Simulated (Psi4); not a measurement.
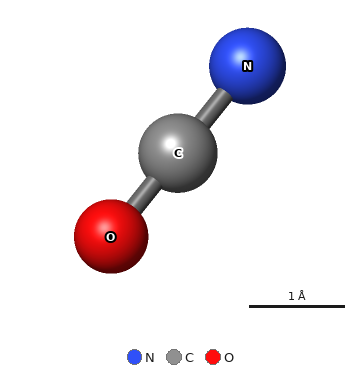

**Figure 1.** The structure as given in the input (ball-and-stick view, seen at an oblique angle).

## Single-point calculation of CNO

- system: CNO, multiplicity 4, SMILES [N]=C=O
- method: B2PLYP/cc-pVTZ, UKS (Psi4 1.11)

The geometry is that of the parent species in another charge or spin state. The geometry comes from this level: PBE0-D4/def2-TZVP.

**What the program printed**
```
=> Loading Basis Set <=

    Name: CC-PVTZ
    Role: ORBITAL
    Keyword: BASIS

         ---------------------------------------------------------
                                   SCF
                              UKS Reference
                        1 Threads,   1525 MiB Core
         ---------------------------------------------------------

  ==> Geometry <==

    Molecular point group: c1
    Full point group: C1

    Geometry (in Angstrom), charge = 0, multiplicity = 4:

       Center              X                  Y                   Z               Mass
    ------------   -----------------  -----------------  -----------------  -----------------
         N            1.012806190039     0.442595654515     0.605918322024    14.003074004430
         C            0.030806190039     0.013495654515     0.018418322024    12.000000000000
         O           -0.909793809961    -0.397604345485    -0.544281677976    15.994914619570

  Running in c1 symmetry.

  Rotational constants: A = 847876943.81161  B =      0.39413  C =      0.39413 [cm^-1]
  Rotational constants: A = 25418711306681.14844  B =  11815.60263  C =  11815.60263 [MHz]
  Nuclear repulsion =   52.268880456139925

  Charge       = 0
  Multiplicity = 4
  Electrons    = 21
  Nalpha       = 12
  Nbeta        = 9

  ==> Algorithm <==

  SCF Algorithm Type is PK.
  DIIS enabled.
  MOM disabled.
  Fractional occupation disabled.
  Guess Type is SAD.
  Energy threshold   = 1.00e-09
  Density threshold  = 1.00e-08
  Integral threshold = 1.00e-12

  ==> Primary Basis <==

  Basis Set: CC-PVTZ
    Blend: CC-PVTZ
    Number of shells: 30
    Number of basis functions: 90
    Number of Cartesian functions: 105
    Spherical Harmonics?: true
    Max angular momentum: 3

  ==> DFT Potential <==

   => LibXC <=

    Version 7.1.2

   => Composite Functional: B2PLYP <=

    B2PLYP Double Hybrid Exchange-Correlation Functional

    Deriv               =              1
    GGA                 =           TRUE
    Meta                =          FALSE

    Exchange Hybrid     =           TRUE
    MP2 Hybrid          =           TRUE

   => Exchange Functionals <=

    0.4700     XC_GGA_X_B88

   => Exact (HF) Exchange <=

    0.5300               HF

   => Correlation Functionals <=

    0.7300     XC_GGA_C_LYP

   => MP2 Correlation <=

    0.2700       MP2

   => LibXC Density Thresholds  <==

    XC_GGA_C_LYP:  1.00E-14
    XC_GGA_X_B88:  1.00E-15

   => Molecular Quadrature <=

    Radial Scheme          =       TREUTLER
    Pruning Scheme         =           NONE
    Nuclear Scheme         =       TREUTLER

    Blocking Scheme        =         OCTREE
    BS radius alpha        =              1
    Pruning alpha          =              1
    Radial Points          =             99
    Spherical Points       =            590
    Total Points           =         167390
    Total Blocks           =           1292
    Max Points             =            256
    Max Functions          =             90
    Weights Tolerance      =       1.00E-15

  ==> Integral Setup <==

  Using in-core PK algorithm.
   Calculation information:
      Number of atoms:                   3
      Number of AO shells:              30
      Number of primitives:             78
      Number of atomic orbitals:       105
      Number of basis functions:        90

      Integral cutoff                 1.00e-12
      Number of threads:                 1

  Performing in-core PK
  Using 16773120 doubles for integral storage.
  We computed 108220 shell quartets total.
  Whereas there are 108345 unique shell quartets.

  ==> DiskJK: Disk-Based J/K Matrices <==

    J tasked:                  Yes
    K tasked:                  Yes
    wK tasked:                  No
    Memory [MiB]:              754
    Schwarz Cutoff:          1E-12

  Cached 100.0% of DFT collocation blocks in 0.381 [GiB].

  Minimum eigenvalue in the overlap matrix is 1.3422006871E-03.
  Reciprocal condition number of the overlap matrix is 2.9400324705E-04.
    Using symmetric orthogonalization.

  ==> Pre-Iterations <==

  SCF Guess: Superposition of Atomic Densities via on-the-fly atomic UHF (no occupation information).

   -------------------------
    Irrep   Nso     Nmo
   -------------------------
     A         90      90
   -------------------------
    Total      90      90
   -------------------------

  ==> Iterations <==

                        Total Energy        Delta E     RMS |[F,P]|

   @UKS iter SAD:  -167.04298590463335   -1.67043e+02   0.00000e+00
   @UKS iter   1:  -167.49493390730365   -4.51948e-01   3.33062e-03 ADIIS/DIIS
   @UKS iter   2:  -167.52385516287632   -2.89213e-02   2.25932e-03 ADIIS/DIIS
   @UKS iter   3:  -167.53509556861212   -1.12404e-02   1.11916e-03 ADIIS/DIIS
   @UKS iter   4:  -167.53899897454818   -3.90341e-03   3.44541e-04 ADIIS/DIIS
   @UKS iter   5:  -167.53973979056019   -7.40816e-04   8.31320e-05 DIIS
   @UKS iter   6:  -167.53981854999520   -7.87594e-05   4.39364e-05 DIIS
   @UKS iter   7:  -167.53984147617646   -2.29262e-05   1.91526e-05 DIIS
   @UKS iter   8:  -167.53985294952619   -1.14733e-05   1.16273e-05 DIIS
   @UKS iter   9:  -167.53986024785559   -7.29833e-06   4.74356e-06 DIIS
   @UKS iter  10:  -167.53986153197800   -1.28412e-06   8.56710e-07 DIIS
   @UKS iter  11:  -167.53986154635510   -1.43771e-08   1.34289e-07 DIIS
   @UKS iter  12:  -167.53986154649797   -1.42876e-10   3.47758e-08 DIIS
   @UKS iter  13:  -167.53986154651116   -1.31877e-11   1.04564e-08 DIIS
   @UKS iter  14:  -167.53986154651204   -8.81073e-13   4.18581e-09 DIIS
  Energy and wave function converged.

  ==> Post-Iterations <==

   Electrons on quadrature grid:
      Nalpha   =   12.0000000013 ; deviation = 1.339e-09
      Nbeta    =    9.0000000013 ; deviation = 1.294e-09
      Ntotal   =   21.0000000026 ; deviation = 2.633e-09

   @Spin Contamination Metric:   4.336937699E-02
   @S^2 Expected:                3.750000000E+00
   @S^2 Observed:                3.793369377E+00
   @S   Expected:                1.500000000E+00
   @S   Observed:                1.500000000E+00

    Orbital Energies [Eh]
    ---------------------

    Alpha Occupied:

       1A    -19.844963     2A    -14.960714     3A    -10.699925
       4A     -1.307990     5A     -1.152701     6A     -0.667098
       7A     -0.632161     8A     -0.599984     9A     -0.567250
      10A     -0.508122    11A     -0.474494    12A     -0.137917

    Alpha Virtual:

      13A      0.094390    14A      0.101271    15A      0.258099
      16A      0.310898    17A      0.324951    18A      0.415873
      19A      0.478135    20A      0.504610    21A      0.506724
      22A      0.578741    23A      0.641264    24A      0.642917
      25A      0.743633    26A      0.749716    27A      0.964020
      28A      1.006492    29A      1.016360    30A      1.049798
      31A      1.134221    32A      1.134525    33A      1.267758
      34A      1.635295    35A      1.635611    36A      1.635902
      37A      1.641774    38A      1.728761    39A      1.913234
      40A      2.072167    41A      2.092510    42A      2.171409
      43A      2.171699    44A      2.321593    45A      2.544382
      46A      2.701222    47A      2.701687    48A      2.894402
      49A      2.895746    50A      2.937865    51A      2.944377
      52A      3.013829    53A      3.017096    54A      3.190667
      55A      3.196589    56A      3.442410    57A      3.515159
      58A      3.588102    59A      3.588760    60A      3.959490
      61A      3.959518    62A      4.097387    63A      4.098174
      64A      4.381984    65A      4.382385    66A      4.479670
      67A      4.581343    68A      4.581818    69A      4.724103
      70A      5.066200    71A      5.066419    72A      5.230031
      73A      5.234787    74A      5.234799    75A      5.622582
      76A      5.624295    77A      5.737183    78A      5.737445
      79A      5.749403    80A      6.402413    81A      6.402740
      82A      6.624284    83A      6.911105    84A      6.914592
      85A      7.120514    86A      7.221960    87A      7.228277
      88A      7.337856    89A     13.067225    90A     13.994912

    Beta Occupied:

       1A    -19.815976     2A    -14.917954     3A    -10.688717
       4A     -1.243672     5A     -1.018860     6A     -0.616646
       7A     -0.496917     8A     -0.494061     9A     -0.474454

    Beta Virtual:

      10A     -0.142146    11A     -0.122064    12A      0.124485
      13A      0.176011    14A      0.202726    15A      0.268379
      16A      0.327687    17A      0.349897    18A      0.465052
      19A      0.492218    20A      0.555732    21A      0.566592
      22A      0.588537    23A      0.674604    24A      0.675450
      25A      0.787665    26A      0.797329    27A      0.993445
      28A      1.055770    29A      1.078067    30A      1.095774
      31A      1.216417    32A      1.216461    33A      1.288533
      34A      1.673643    35A      1.686444    36A      1.686686
      37A      1.690658    38A      1.759417    39A      1.931923
      40A      2.104392    41A      2.137281    42A      2.188805
      43A      2.207612    44A      2.356951    45A      2.567570
      46A      2.731986    47A      2.732112    48A      2.937079
      49A      2.937427    50A      2.967324    51A      2.995062
      52A      3.048678    53A      3.049058    54A      3.276596
      55A      3.295175    56A      3.473936    57A      3.541650
      58A      3.620842    59A      3.642995    60A      4.061173
      61A      4.061180    62A      4.148803    63A      4.165447
      64A      4.467103    65A      4.467302    66A      4.522374
      67A      4.706022    68A      4.706209    69A      4.754165
      70A      5.117058    71A      5.134213    72A      5.266720
      73A      5.287580    74A      5.287583    75A      5.657867
      76A      5.679709    77A      5.774284    78A      5.776548
      79A      5.778060    80A      6.486829    81A      6.486899
      82A      6.646588    83A      6.948751    84A      6.964532
      85A      7.145597    86A      7.244099    87A      7.264503
      88A      7.365885    89A     13.099136    90A     14.024769

    Final Occupation by Irrep:
              A
    DOCC [     9 ]
    SOCC [     3 ]
    NA   [    12 ]
    NB   [     9 ]

  @UKS Final Energy:  -167.53986154651204

   => Energetics <=

    Nuclear Repulsion Energy =             52.2688804561399252
    One-Electron Energy =                -331.1011558963297148
    Two-Electron Energy =                 121.2863220316717872
    DFT Exchange-Correlation Energy =      -9.9939081379940475
    Empirical Dispersion Energy =           0.0000000000000000
    VV10 Nonlocal Energy =                  0.0000000000000000
    Total Energy =                       -167.5398615465120713

  UHF NO Occupations:
  HONO-2 :   10  A 1.0000000
  HONO-1 :   11  A 1.0000000
  HONO-0 :   12  A 1.0000000
  LUNO+0 :   13  A 0.0151994
  LUNO+1 :   14  A 0.0030948
  LUNO+2 :   15  A 0.0024986
  LUNO+3 :   16  A 0.0006798

Computation Completed

Properties will be evaluated at   0.000000,   0.000000,   0.000000 [a0]

Properties computed using the SCF density matrix

 Multipole Moments:

 ------------------------------------------------------------------------------------
     Multipole            Electronic (a.u.)      Nuclear  (a.u.)        Total (a.u.)
 ------------------------------------------------------------------------------------

 L = 1.  Multiply by 2.5417464519 to convert [e a0] to [Debye]
 Dipole X            :          0.0795931           -0.0073133            0.0722798
 Dipole Y            :          0.0345698           -0.0031960            0.0313738
 Dipole Z            :          0.0476915           -0.0043752            0.0433164
 Magnitude           :                                                    0.0899166

 ------------------------------------------------------------------------------------

	total time  =         13 seconds =       0.22 minutes

   => Loading Basis Set <=

    Name: (CC-PVTZ AUX)
    Role: RIFIT
    Keyword: DF_BASIS_MP2

	 --------------------------------------------------------
	                          DF-MP2
	      2nd-Order Density-Fitted Moller-Plesset Theory
	              UMP2 Wavefunction,   1 Threads

	 --------------------------------------------------------

	 --------------------------------------------------------
	                 NBF =    90, NAUX =   243
	 --------------------------------------------------------
	   CLASS    FOCC     OCC    AOCC    AVIR     VIR    FVIR
	   ALPHA       3      12       9      78      78       0
	    BETA       3       9       6      81      81       0
	 --------------------------------------------------------

	-----------------------------------------------------------
	 ==================> DF-MP2 Energies <====================
	-----------------------------------------------------------
	 Reference Energy          =    -167.5398615465120429 [Eh]
	 Singles Energy            =      -0.0000000000000000 [Eh]
	 Same-Spin Energy          =      -0.1668961903787480 [Eh]
	 Opposite-Spin Energy      =      -0.4266419588500244 [Eh]
	 Correlation Energy        =      -0.5935381492287723 [Eh]
	 Total Energy              =    -168.1333996957408203 [Eh]
	-----------------------------------------------------------
	 ================> DF-SCS-MP2 Energies <==================
	-----------------------------------------------------------
	 SCS Same-Spin Scale       =       0.3333333333333333 [-]
	 SCS Opposite-Spin Scale   =       1.2000000000000000 [-]
	 SCS Same-Spin Energy      =      -0.0556320634595827 [Eh]
	 SCS Opposite-Spin Energy  =      -0.5119703506200293 [Eh]
	 SCS Correlation Energy    =      -0.5676024140796120 [Eh]
	 SCS Total Energy          =    -168.1074639605916445 [Eh]
	-----------------------------------------------------------

    B2PLYP Energy Summary
    ---------------------
    DFT Reference Energy                  =  -167.5398615465120429
    Scaled MP2 Correlation                =    -0.1602553002917685
    @Final double-hybrid DFT total energy =  -167.7001168468038088

	total time  =          0 seconds =       0.00 minutes
```

This output came from the following input.

**The input (cno_ase.py)**
```python
import numpy as np
from ase.calculators.psi4 import Psi4
from ase import Atoms

atoms = Atoms(['N', 'C', 'O'], positions=[
    [0.968200, 0.423100, 0.579200],
    [-0.013800, -0.006000, -0.008300],
    [-0.954400, -0.417100, -0.571000],
])
calc = Psi4(atoms=atoms, method='b2plyp', basis='cc-pVTZ', memory='1600MB', num_threads=1, charge=0, multiplicity=4, label='psi4-calc', reference='uks')
calc.psi4.set_options({'puream': True, 'e_convergence': 1e-09, 'd_convergence': 1e-08, 'scf_type': 'pk', 'dft_radial_points': 99, 'dft_spherical_points': 590, 'num_frozen_docc': 3, 'maxiter': 100})
atoms.calc = calc

print(f'energy: {atoms.get_potential_energy():.6f} eV')
```

Run as:
```bash
python cno_ase.py
```

**Results in brief**

```csv
quantity,value
outcome,converged
total energy,−167.700117 hartree
SCF energy,−167.539862 hartree
basis functions,90
⟨S²⟩,3.793
hardware,"1 thread of Intel Xeon @ 2.50GHz (Skylake/Cascade Lake), 12 GiB of memory available, shared host"
wall time,16 s
peak memory,0.77 GiB
```
